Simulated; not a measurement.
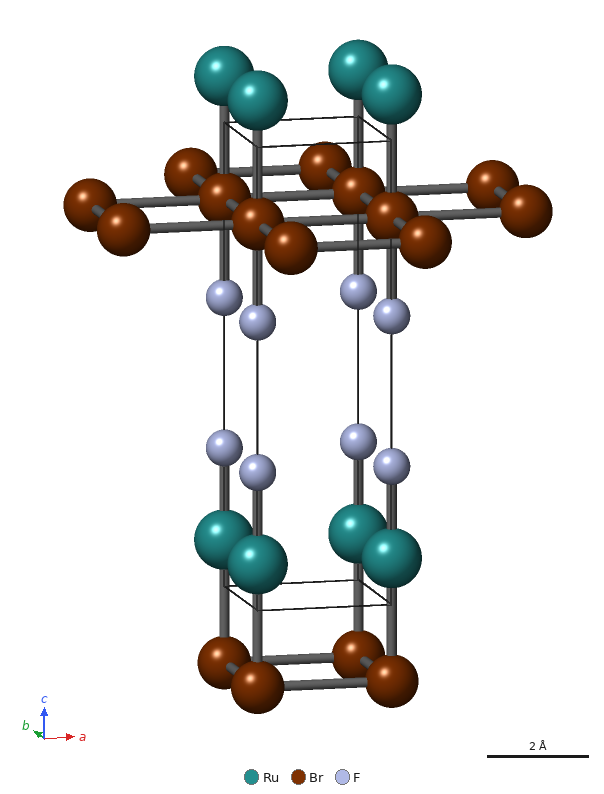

Shown here is a ball-and-stick view of the crystal, taken slightly off an axis. The conventional unit cell is drawn as a box. Bonds that leave the box are completed with the atoms at their other ends. Cell: a = 2.75 Å, b = 2.75 Å, c = 9.37 Å, α = 90.00°, β = 90.00°, γ = 90.00°.

Origin of the cell: a random cell made by a generator, so it need not be a real form of the compound. Earlier steps of the study may have refined or changed the cell and positions. The program was used for an electronic-structure calculation on it.

Notes on the structure:

Answer. Formula: RuBrF2. Space group: P4mm (No. 99). Lattice: primitive tetragonal. The cell comprises 1 formula unit: 1 Ru, 1 Br, 2 F. The sticks give these coordination numbers: Ru 2, Br 6 and F 1. Not all metal-metal contacts are counted.

Setup: DFT PBE, scalar-relativistic, plane waves, PAW; E_cut = 420 eV, the zone sampled with 16×16×6 points, Gaussian smearing of 0.1 eV, no spin polarisation.

What is the band gap, if any?

Answer. A metal: bands cross the Fermi level.

Give the Bader charge of each element.

Answer. Ru +0.53 e; Br +0.28 e; F -0.42 to -0.39 e.

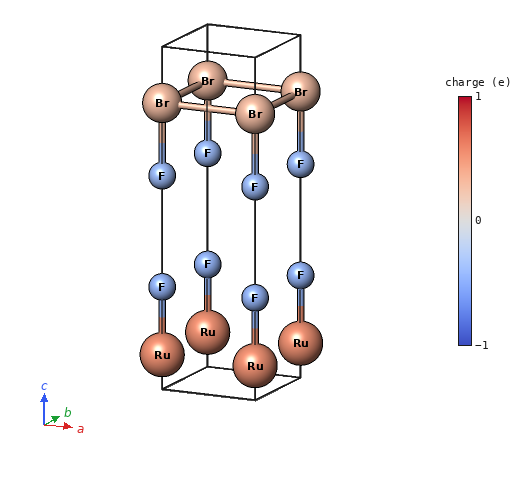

The atoms coloured by those charges. The run's cell of 4 atoms is drawn.

Is this the optimised geometry for these settings?

Answer. Yes. The largest force is 0.01 eV/Å. The pressure is 0.0 GPa, close to zero.

Time and hardware: the run behind this (4 atoms in its input, 3 SCF iterations) took 2 min on one thread of Intel Xeon at 2.7 GHz, with a peak memory of 0.69 GiB. The command was `dft run input.yaml --threads 1 --pin off --max-ram 2560MiB --backend cpu --events-out ev --progress --plain --runs-dir out`. The host was shared, so the time is rough. The program was a development build.
